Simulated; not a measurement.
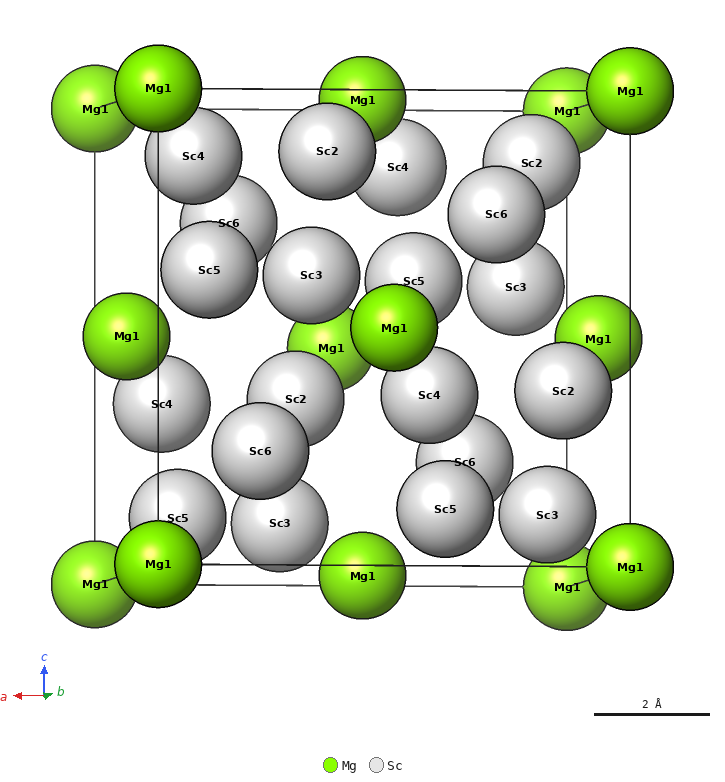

Fig. 1: The structure as given in the input (spheres-only view of the cell 4 times as large as that of the calculation, set on its symmetry axes, seen at an oblique angle; atoms are numbered from 1 in the order of the input).

## Single-point calculation, with input and output: MgSc5

MgSc5 (6 atoms in the cell), computed with DFT PBE, scalar-relativistic, plane waves, PAW, no spin polarisation.

The structure was made by swapping elements on the sites of another compound; it need not be a known phase. It belongs to a series of runs on one base structure; here: Be5Au type (F-43m, No. 216). Figures and captions count atoms from 1; the log counts them from 0 in places.

## Input
```yaml
crystal:
  lattice:
    - [0.0, 4.1737065207, 4.1737065207]
    - [4.1737065207, 0.0, 4.1737065207]
    - [4.1737065207, 4.1737065207, 0.0]
  atoms:
    - { symbol: Mg, position: [0.0, 0.0, 0.0] }
    - { symbol: Sc, position: [0.375, 0.875, 0.375] }
    - { symbol: Sc, position: [0.375, 0.375, 0.875] }
    - { symbol: Sc, position: [0.375, 0.375, 0.375] }
    - { symbol: Sc, position: [0.875, 0.375, 0.375] }
    - { symbol: Sc, position: [0.75, 0.75, 0.75] }
basis:
  ecutwfc: 420
kpoints:
  mp_grid: { grid: [4, 4, 4] }
hamiltonian:
  xc: pbe
scf:
  occupations: { method: gaussian, width: 0.1 }
  lower_state_search: "off"
output:
  forces: true
  stress: true
  eigenvalues: true
```

Command:
```bash
dft run input.yaml --threads 1 --pin off --max-ram 2560MiB --backend cpu --events-out ev --progress --plain --runs-dir out
```

## Log
```
Engine: dft, aarch64-unknown-linux-gnu
Pseudopotentials: kind: paw
Pseudopotential: Mg, paw, valence charge 10, recommended cutoff 420 eV (normal), Mg.paw
Pseudopotential: Sc, paw, valence charge 11, recommended cutoff 420 eV (normal), Sc.paw
Functional definition: PBE
  parameter kappa = 0.804
  parameter beta = 0.06672455060314922
  exchange = pbe_x(kappa = kappa, mu = beta*pi^2/3)
  correlation = pbe_c(beta = beta)
Crystal: 6 atoms, lattice volume = 145.410 Å³
Basis set: ecut = 420 eV, 2741 PW (Γ), exchange–correlation on 80×80×80 points (8 copies of the dense FFT grid, shifted against one another)
Bands: 39, of which v1, the nominal top of the filled ones, is band 33 counted from 1 (32 counted from 0)
Symmetry: 24 space group operations
Space group: F-43m (ITA 216), of the structure as read, at distance tolerance 5.3e-5 Å
k-points: 8 of 64 (time reversal used)
Non-local potential: Mg, projectors of the file, l = 0: 3, l = 1: 2, l = 2: 1
Non-local potential: Sc, projectors of the file, l = 0: 3, l = 1: 2, l = 2: 3, l = 3: 1
PAW form: soft (Blöchl's): semilocal exchange-correlation on the pseudo side does not see the compensation charge
PAW one-centre angular grid: Mg, 110 points (default); XC on 64 Gauss nodes
PAW one-centre angular grid: Sc, 590 points (default); XC on 64 Gauss nodes
Initial density: superposition of atomic densities (neutral atoms: chi_scale 0, normalization atom), corrected by the library's trained network
Initial wavefunctions: pseudopotential atomic-orbital guess
Functional: x = pbe(κ = 0.804, μ = 0.2195149727645171), c = pbe(β = 0.06672455060314922)
SCF iter   1: F=—  HF=-12601.593493 eV  |F-HF|=—  |Δ(HF+E_count)|=         —  Δρ=4.70e-3  dr2=4.56e-2  ethr=1.77e-3  ⟨swp⟩=7.0  Hψ=1280  notcnv=0
preconditioner: auto → Resta (q_TF=auto, 2.386 Å⁻¹)  ε∞=38.0  [insulator: Δε(μ)=0.113 eV  Ē_g=2.087 eV  σ=0.100 eV  W_gap=0.56  n_scr=26 (ndim 8)  ℏωp=12.7 eV  f_vac=0.000  D(μ)=5.00/eV (n_scr^D=26)  ε∞_Penn≈38.0]
SCF iter   2: F=—  HF=-12601.588208 eV  |F-HF|=—  |Δ(HF+E_count)|=   5.28e-3  Δρ=2.79e-3  dr2=1.64e-2  ethr=7.01e-5  ⟨swp⟩=1.9  Hψ=390  notcnv=0
SCF iter   3: F=—  HF=-12601.586090 eV  |F-HF|=—  |Δ(HF+E_count)|=   2.12e-3  Δρ=6.09e-4  dr2=8.86e-4  ethr=2.52e-5  ⟨swp⟩=2.0  Hψ=392  notcnv=0
SCF iter   4: F=—  HF=-12601.586084 eV  |F-HF|=—  |Δ(HF+E_count)|=   5.98e-6  Δρ=5.24e-4  dr2=9.54e-4  ethr=1.36e-6  ⟨swp⟩=2.0  Hψ=557  notcnv=0
SCF iter   5: F=—  HF=-12601.585978 eV  |F-HF|=—  |Δ(HF+E_count)|=   1.06e-4  Δρ=9.51e-5  dr2=2.02e-5  ethr=1.36e-6  ⟨swp⟩=2.0  Hψ=359  notcnv=0
SCF iter   6: F=—  HF=-12601.585994 eV  |F-HF|=—  |Δ(HF+E_count)|=   1.68e-5  Δρ=1.96e-5  dr2=7.25e-7  ethr=3.11e-8  ⟨swp⟩=2.0  Hψ=392  notcnv=0
SCF iter   7: F=-12601.585994 eV  HF=-12601.585994 eV  |F-HF|=7.91e-8  |Δ(HF+E_count)|=   1.04e-7  Δρ=6.65e-6  dr2=9.68e-8  ethr=1.54e-10  ⟨swp⟩=7.6  Hψ=1298  notcnv=0
SCF 1 converged in 7 iterations: F = -12601.585994 eV  dr2 = 9.68e-8
  greatest PAW one-centre occupation: 1.000 electrons in one spin orbital (limit 2), on the Mg atom at site 0 (counted from 0), in its partial waves of l = 0
```

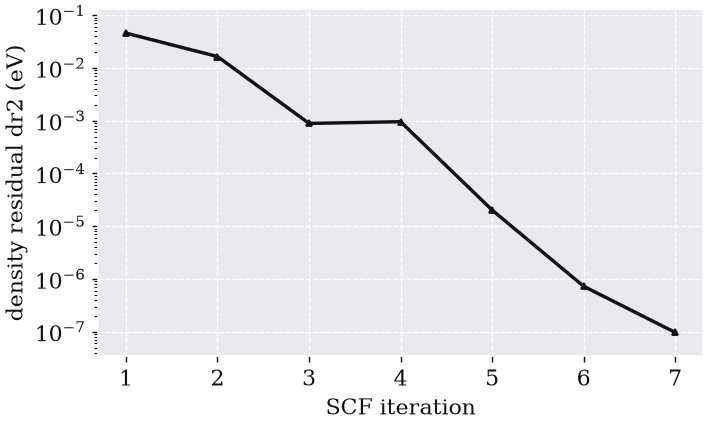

Fig. 2: Convergence of the self-consistent field: density residual dr2 against the SCF iteration. The residual falls almost steadily, with no more than small rises.

```
SCF converged after 7 iterations
Free energy (F): -12601.585994 eV
Harris-Foulkes:  -12601.585994 eV  (|F-HF|=7.91e-8)
Internal energy: -12601.559480 eV  (E = F + TS)
E sigma→0 (E₀):  -12601.572737 eV
Entropy (-TS):   -0.026515 eV (-4.419 meV/atom)
Fermi energy:    8.689486 eV
--- Per-component energies (eV) ---
  E_band       = -1195.698923
  E_kinetic    = 1381.101903
  E_local      = -5957.256065  (includes V_loc(G=0)·N_el)
  E_nonlocal   = 515.866090
  E_hartree    = 2078.756451
  E_xc         = -549.599833
  E_vxc        = -681.823157  (∫ρ·V_xc dr)
  E_paw        = -5071.622200  (= ΣΔE_a)
  E_vpaw       = -611.093785  (= ΣTr[D̂ρ^β])
  E_aug_tail   = 0.000054  (compensation charges beyond the density's cutoff)
  E_ewald      = -4998.805880
  E_smearing   = -0.026515  (= −TS)
  E_closure    = 0.000000  (closes the sum)
  Σ components = -12601.585994   (vs F -12601.585994, Δ=0.00e0)
--- Forces (eV/Å), atoms counted from 1 ---
  atom   1  Mg    -0.00000000    -0.00000000     0.00000000
  atom   2  Sc    -0.07430143     0.07430143    -0.07430143
  atom   3  Sc    -0.07430143    -0.07430143     0.07430143
  atom   4  Sc     0.07430143     0.07430143     0.07430143
  atom   5  Sc     0.07430143    -0.07430143    -0.07430143
  atom   6  Sc     0.00000000    -0.00000000     0.00000000
  max |Σ_I F_I| component: 2.95e-17 eV/Å
--- Stress (GPa, compression-positive) ---
        2.005641      -0.000000      -0.000000
       -0.000000       2.005641       0.000000
       -0.000000       0.000000       2.005641
  P = ⅓ Tr σ = 2.0056 GPa (20.056 kbar)
--- Band table (eV; the first three rows and the last of 8) ---
  k-point 0: bands = ["-66.4663", "-41.2540", "-40.6194", "-40.4882", "-40.4882", "-40.4882", "-33.2176", "-33.2176", "-33.2176", "-19.8487", "-19.8487", "-19.8487", "-19.7601", "-19.4045", "-19.4045", "-19.4045", "-19.3077", "-19.3077", "-19.0194", "-19.0194", "-19.0194", "-18.8867", "-18.8867", "-18.8867", "3.3615", "6.5178", "7.6582", "7.6582", "7.6582", "7.7940", "7.7940", "7.7940", "9.0664", "9.0664", "9.2380", "9.2380", "9.2380", "9.6647", "9.6647"]
  k-point 1: bands = ["-66.4663", "-41.2539", "-40.6060", "-40.5022", "-40.4882", "-40.4882", "-33.2176", "-33.2176", "-33.2176", "-19.8489", "-19.8489", "-19.8464", "-19.6879", "-19.3809", "-19.3771", "-19.3771", "-19.2830", "-19.2830", "-19.0624", "-19.0624", "-19.0193", "-18.9949", "-18.8983", "-18.8983", "3.8239", "6.4523", "7.1154", "7.6972", "7.6972", "7.7261", "8.0492", "8.0492", "8.9826", "8.9826", "9.1619", "9.2442", "9.2442", "9.7544", "9.7544"]
  k-point 2: bands = ["-66.4663", "-41.2538", "-40.5872", "-40.5215", "-40.4883", "-40.4883", "-33.2176", "-33.2176", "-33.2176", "-19.8492", "-19.8492", "-19.8439", "-19.6109", "-19.3570", "-19.3570", "-19.2613", "-19.2039", "-19.1946", "-19.1946", "-19.1651", "-19.1651", "-19.0193", "-18.9063", "-18.9063", "4.9956", "5.1477", "7.0313", "7.7119", "7.7119", "8.0914", "8.4591", "8.4591", "8.8179", "8.8179", "8.8497", "9.3947", "9.4029", "9.4029", "9.6801"]
  k-point 7: bands = ["-66.4663", "-41.2538", "-40.5549", "-40.5540", "-40.4883", "-40.4883", "-33.2176", "-33.2176", "-33.2176", "-19.8484", "-19.8474", "-19.8433", "-19.4407", "-19.4407", "-19.3146", "-19.3099", "-19.2018", "-19.1964", "-19.1921", "-19.1917", "-19.0783", "-19.0775", "-18.9556", "-18.9556", "5.6981", "6.1019", "6.2228", "6.2359", "8.2139", "8.2878", "8.3507", "8.3674", "8.7214", "8.9759", "9.1170", "9.1467", "9.1990", "9.6800", "9.6806"]
```

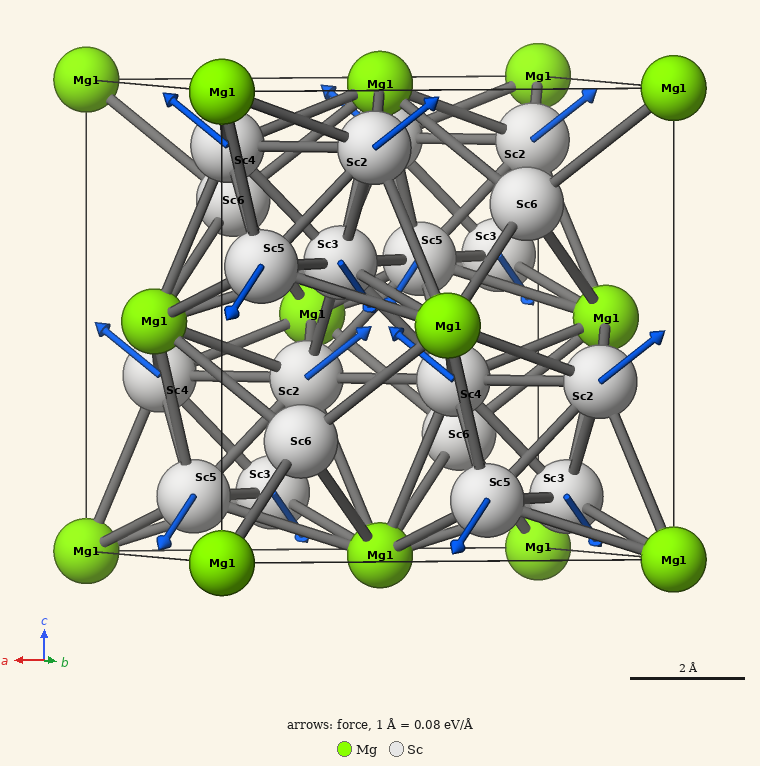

Fig. 3: Forces on the atoms as blue arrows (ball-and-stick view of the cell 4 times as large as that of the calculation, set on its symmetry axes, seen at an oblique angle; atoms are numbered from 1 in the order of the input). The largest act on Sc2, Sc3, Sc4, Sc5 (0.13 eV/Å). The geometry is not a stationary point of this energy.

## Results in brief

```json
{"quantity": "outcome", "value": "converged"}
{"quantity": "space group (tolerance 0.01 Å)", "value": "F-43m (216)"}
{"quantity": "electrons treated", "value": "65"}
{"quantity": "free energy", "value": "−12601.5860 eV"}
{"quantity": "Fermi energy", "value": "8.689 eV"}
{"quantity": "gap on the k-point mesh", "value": "none (metallic)"}
{"quantity": "pressure", "value": "2.01 GPa"}
{"quantity": "largest force (length of the vector)", "value": "0.129 eV/Å"}
{"quantity": "hardware", "value": "1 thread of Arm Neoverse V1, 24 GiB of memory available, shared host"}
{"quantity": "wall time", "value": "4.1 s"}
{"quantity": "peak memory", "value": "0.33 GiB"}
```
